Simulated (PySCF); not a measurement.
**Run report: C9H16OSi, NMR shielding calculation**

C9H16OSi, SMILES C[Si](C)(C)[C@@H]1CCC=CC1=O, computed with GIAO CAM-B3LYP/6-31G* NMR shielding, non-relativistic, gas phase (PySCF 2.14.0).

The geometry comes from this level: GFN2-xTB. Figures and captions count atoms from 1; the log counts them from 0 in places.

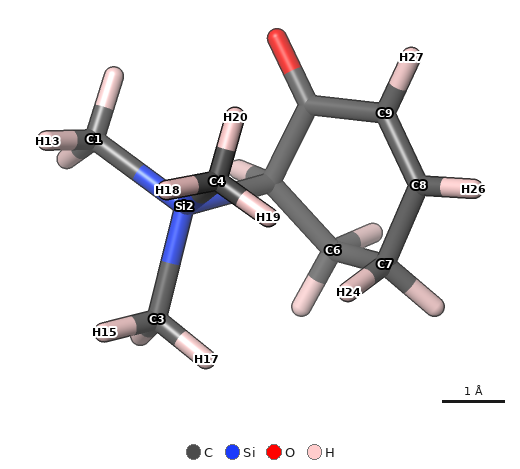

Fig. 1: The structure as given in the input (stick view, seen at a tilt; atoms are numbered from 1 in the order of the input). Bond lengths as drawn: C–C 1.33 to 1.52 Å, C–H 1.08 to 1.09 Å, C–O 1.22 Å and C–Si 1.90 to 1.94 Å.

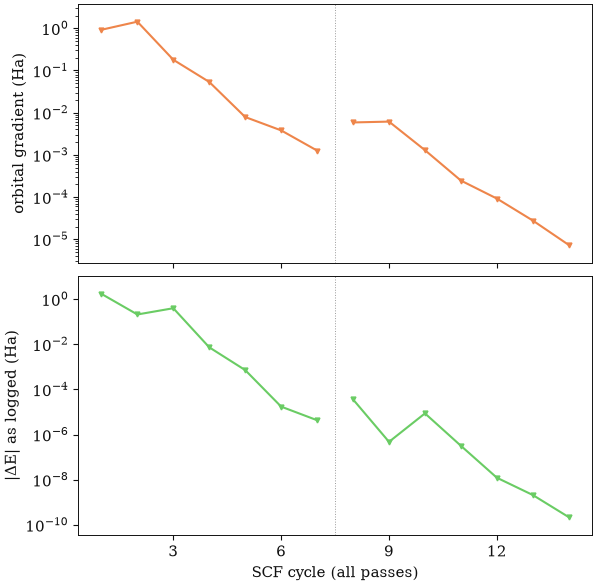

Fig. 2: Convergence of the self-consistent field: orbital gradient and size of the energy change against the SCF cycle. The dotted line marks the change from a coarse to the final integration grid. The first 7 cycles use a coarse grid, the final grid takes over at cycle 8, and the field converges after 14 cycles in all.

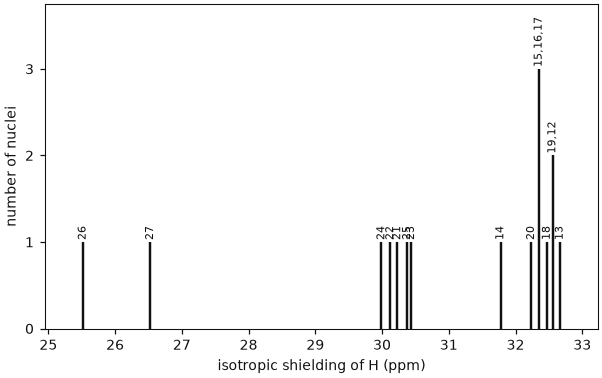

Fig. 3: Isotropic shieldings of the hydrogen nuclei in this fixed geometry, labelled by atom number; shielding grows to the right, so chemical shift grows to the left. The least shielded is H26 (25.5 ppm), the most shielded H13 (32.7 ppm).

The input that produced these results follows, with the program's output.

Input
```
{"job": {"xc": "CAM-B3LYP", "basis": "6-31G*", "kind": "nmr", "pop": true}, "charge": 0, "multiplicity": 1}
C     -2.535857     0.653007    -1.215352
Si    -1.205435     0.113365     0.033429
C     -1.841942    -1.329520     1.109688
C     -0.732422     1.600926     1.130383
C      0.301576    -0.515165    -1.020714
C      1.211712    -1.528207    -0.337338
C      1.967334    -0.898875     0.826148
C      2.625069     0.368794     0.396124
C      2.210890     1.077185    -0.650908
C      1.030770     0.712813    -1.451571
O      0.636400     1.420475    -2.360719
H     -2.961975    -0.194841    -1.743988
H     -3.350238     1.179594    -0.727590
H     -2.104262     1.319291    -1.956355
H     -2.751164    -1.035360     1.622985
H     -2.076160    -2.203221     0.509591
H     -1.125463    -1.631118     1.866961
H     -1.603436     1.982249     1.655255
H      0.017650     1.358869     1.877092
H     -0.337727     2.408916     0.521805
H     -0.137701    -0.970831    -1.912121
H      1.939504    -1.900796    -1.065286
H      0.626248    -2.380556     0.010933
H      1.276114    -0.678664     1.646207
H      2.717577    -1.592280     1.214362
H      3.469599     0.704494     0.984635
H      2.713443     1.985881    -0.951491
```

The first line tells a small driver script what to run in PySCF; the rest is the geometry in Å.

Launch command:
```bash
OMP_NUM_THREADS=1 python <driver script> task.json out
```

Log
```
coarse grid: 22408 points
cycle   1  E = -716.9718822534  dE =  1.702e+00  |g| = 9.187e-01  |ddm| = 4.645e+00
cycle   2  E = -716.7640370813  dE =  2.078e-01  |g| = 1.429e+00  |ddm| = 2.332e+00
cycle   3  E = -717.1575529185  dE = -3.935e-01  |g| = 1.790e-01  |ddm| = 1.626e+00
cycle   4  E = -717.1648386114  dE = -7.286e-03  |g| = 5.334e-02  |ddm| = 2.100e-01
cycle   5  E = -717.1655523576  dE = -7.137e-04  |g| = 7.879e-03  |ddm| = 6.580e-02
cycle   6  E = -717.1655695345  dE = -1.718e-05  |g| = 3.800e-03  |ddm| = 1.471e-02
cycle   7  E = -717.1655738231  dE = -4.289e-06  |g| = 1.264e-03  |ddm| = 6.553e-03
final grid: 209960 points
cycle   8  E = -717.0679795715  dE = -3.582e-05  |g| = 5.864e-03  |ddm| = 2.565e-02
cycle   9  E = -717.0679800447  dE = -4.733e-07  |g| = 6.140e-03  |ddm| = 1.126e-02
cycle  10  E = -717.0679886669  dE = -8.622e-06  |g| = 1.293e-03  |ddm| = 6.110e-03
cycle  11  E = -717.0679889829  dE = -3.160e-07  |g| = 2.463e-04  |ddm| = 1.215e-03
cycle  12  E = -717.0679889951  dE = -1.218e-08  |g| = 9.235e-05  |ddm| = 3.503e-04
cycle  13  E = -717.0679889971  dE = -2.086e-09  |g| = 2.784e-05  |ddm| = 1.277e-04
cycle  14  E = -717.0679889974  dE = -2.183e-10  |g| = 7.353e-06  |ddm| = 3.765e-05
converged SCF energy = -717.0679889974

GIAO shielding tensors (ppm)
atom      isotropic    diamagn.    paramagn.     s11        s22        s33       span
  0 C      196.552     251.427     -54.874    189.611    198.467    201.579     11.968
  1 Si     406.714     883.039    -476.325    393.237    412.074    414.829     21.592
  2 C      195.832     251.466     -55.634    191.175    197.236    199.084      7.908
  3 C      194.878     252.916     -58.038    188.658    196.638    199.339     10.682
  4 C      153.039     253.897    -100.858    133.688    154.653    170.775     37.087
  5 C      169.040     246.260     -77.220    161.493    169.690    175.938     14.445
  6 C      169.474     250.281     -80.806    159.426    171.083    177.914     18.488
  7 C       53.415     254.814    -201.398    -60.870     52.297    168.818    229.688
  8 C       68.413     254.994    -186.581    -25.155     77.969    152.426    177.581
  9 C        4.341     249.791    -245.450    -75.861    -34.842    123.726    199.587
 10 O     -236.823     401.969    -638.792   -779.702   -291.742    360.976   1140.679
 11 H       32.571      31.329       1.242     28.318     30.157     39.238     10.920
 12 H       32.666      30.646       2.019     28.013     30.161     39.822     11.809
 13 H       31.775      31.804      -0.028     26.282     30.665     38.380     12.098
 14 H       32.343      30.784       1.559     28.085     29.643     39.300     11.215
 15 H       32.350      31.853       0.497     28.642     29.669     38.739     10.097
 16 H       32.358      32.959      -0.601     27.582     31.333     38.158     10.576
 17 H       32.472      31.590       0.882     27.949     29.701     39.766     11.817
 18 H       32.538      33.994      -1.456     27.972     31.577     38.066     10.093
 19 H       32.235      33.174      -0.939     28.061     30.887     37.756      9.695
 20 H       30.230      34.090      -3.860     26.228     30.766     33.697      7.469
 21 H       30.124      31.404      -1.280     25.253     28.690     36.430     11.178
 22 H       30.438      32.911      -2.474     26.419     30.133     34.761      8.342
 23 H       29.992      34.450      -4.458     26.471     30.211     33.294      6.823
 24 H       30.377      30.321       0.055     25.831     28.365     36.934     11.103
 25 H       25.517      27.990      -2.473     23.755     24.626     28.171      4.416
 26 H       26.526      28.836      -2.310     24.223     26.670     28.687      4.464
```

Results in brief

```csv
quantity,value
outcome,converged
total energy,−717.067989 hartree
HOMO,−7.94 eV
LUMO,0.22 eV
dipole moment,3.52 D
"isotropic shielding, C",4.3 to 196.6 ppm
"isotropic shielding, Si",406.7 ppm
"isotropic shielding, O",−236.8 ppm
"isotropic shielding, H",25.5 to 32.7 ppm
hardware,"1 CPU thread, shared host"
wall time,67 s
peak memory,1.1 GiB
```

Hardware used: one thread of Arm Neoverse V1. The machine was shared with other jobs.
